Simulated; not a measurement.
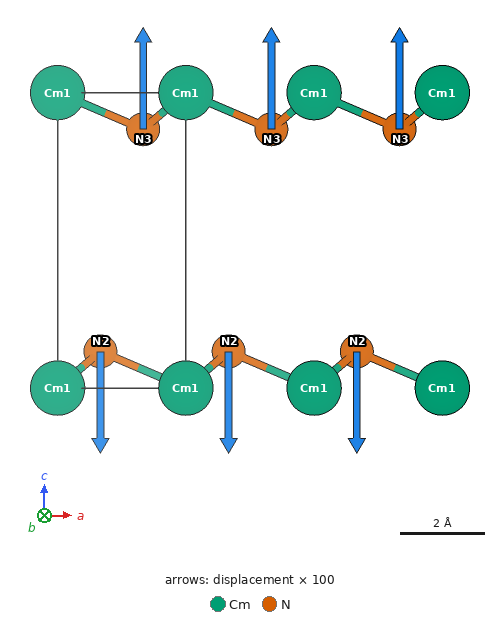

A relaxation of a crystal of CmN2 (built on the CdI2 type). The starting structure is drawn; blue arrows show the displacements (the part carried along by the change of the cell is left out), magnified 100 times.

A ball-and-stick model of the cell of the calculation, repeated 3 × 1 × 1 with one cell outlined, seen along the b axis.

Case: volume × 1.100.

Method: DFT PBE, scalar-relativistic, plane waves, PAW. Settings: plane-wave cutoff 420 eV; k-point mesh 12 × 12 × 6; occupations gaussian; smearing width 0.05 eV; collinear spin; cell relaxed at fixed volume; force threshold 0.01 eV/Å; at most 40 steps.

Describe the change and its energy.

Over 2 accepted moves (3 points after the start) the energy falls by 11.7 meV per cell of the calculation. The largest force component goes from 0.2 to 0.0075 eV/Å. The pressure goes from −1.76 to −0.05 GPa. The SCF was repeated once at an unchanged geometry on a basis and grid sized afresh for the cell, which shifted the energy by 0.4 meV per cell of the calculation at most. The largest moves relative to the cell, 0.024 Å, are those of N2 and N3. N2 goes along −c. Cm stays in place. The drawn cell changes at constant volume: a = b 3.529 → 3.497 Å (−0.9 %), c 7.042 → 7.173 Å (+1.9 %). Among the contacts that change: Cm1–N2 2.217 → 2.197 Å. The space group stays P-3m1 (No. 164). The run may lie on a higher electronic state than the lowest, so the end point isn't shown to be the ground-state structure.

Cost: the PBE fixed-volume relaxation behind this (3 atoms in its input) took 87 s on 2 threads (processor not recorded). The program was a development build.
